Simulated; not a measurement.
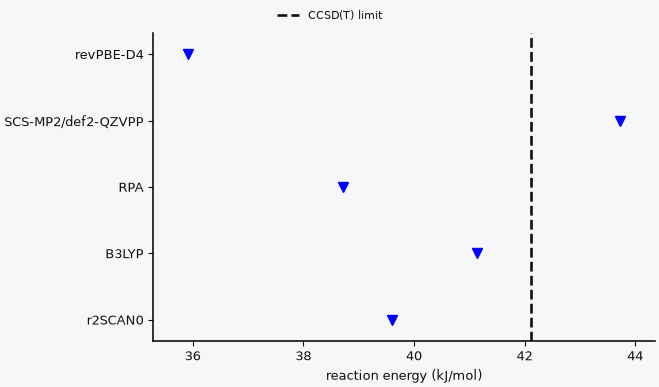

Electronic reaction energy of BHOBr₂ (OB(Br)Br) + CH₆FNSi (NC[SiH2]F) → BBr₂F (FB(Br)Br) + CH₇NOSi (NC[SiH2]O) (SMILES in brackets) at several levels (functionals in def2-TZVPP unless a basis is named), isolated molecules at PBE0-D4 triple-zeta geometries, minima by their frequencies, no zero-point or thermal terms. The line is frozen-core CCSD(T) at the basis limit (MP2 extrapolated from triple and quadruple zeta, plus CCSD(T) less MP2 in a smaller set). RPA holds a correlation term that converges slowly with the basis, so part of the distance to the limit is basis error. No dispersion term is added to B3LYP and r2SCAN0. The distance of SCS-MP2/def2-QZVPP to the limit includes basis error.

### Which level comes closest to the line (CCSD(T) limit), and which misses most?

Closest B3LYP (41.1 kJ/mol), against 42.1 kJ/mol; farthest revPBE-D4 (35.9 kJ/mol).

### What do zero-point energy and temperature add?

Zero-point change −1.5 kJ/mol; at 298.15 K and 1 bar the CCSD(T) limit plus thermal terms gives an enthalpy of reaction of 40.6 and a free energy of 42.2 kJ/mol (harmonic PBE0-D4 modes, ideal gas).

Known limits of this run: no scalar relativity up to krypton; outer-core shells are correlated without core-valence functions, which makes the correlated values less sure; one conformer of each flexible molecule.
